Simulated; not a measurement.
# Layer-resolved density of states of B/Ir(111)

The density of states of B/Ir(111), projected onto the atoms of each layer (PBE, 6 × 6 k-points in the plane). Symbols along the top name the layers, the dashed line is the Fermi level. The brightest or darkest 1 % of values share one colour.

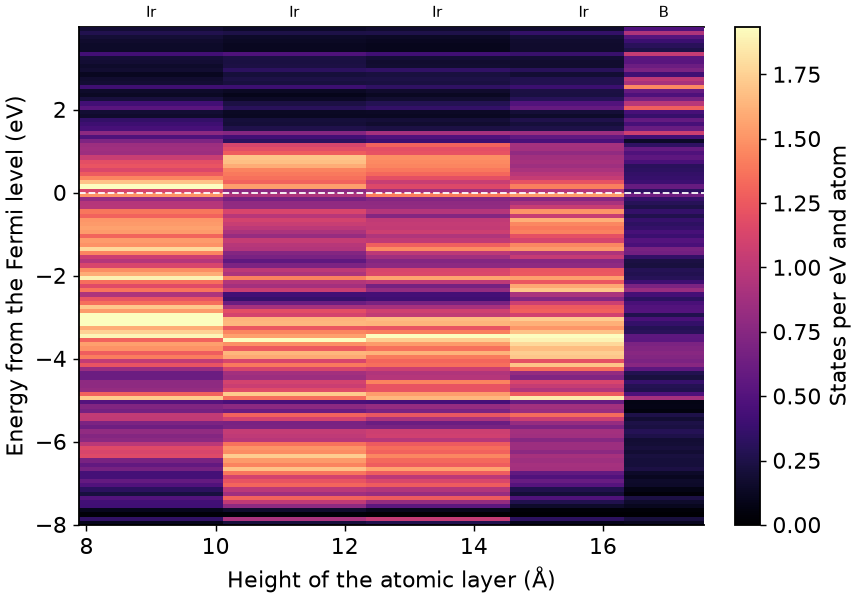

Within 1 eV of the Fermi level the Ir layer at 9.0 Å has the most states, 1.31 per eV and atom, and the B layer at 16.9 Å (one atom a cell, where full layers have four) the fewest, 0.39. There is one B atom to 25.5 Å² of surface. B sits on the upper face alone, in fcc hollows; whether it would rather sit elsewhere isn't told here. The lower face is bare. Spin–orbit coupling is left out.

Values given without a source come from calculations.

The run (relaxation of atoms and DOS, PBE, BIr16, 17 atoms, k-mesh 6×6×1, cutoff 420 eV) took 2.4 min on 4 threads of Arm Neoverse V1, shared host.
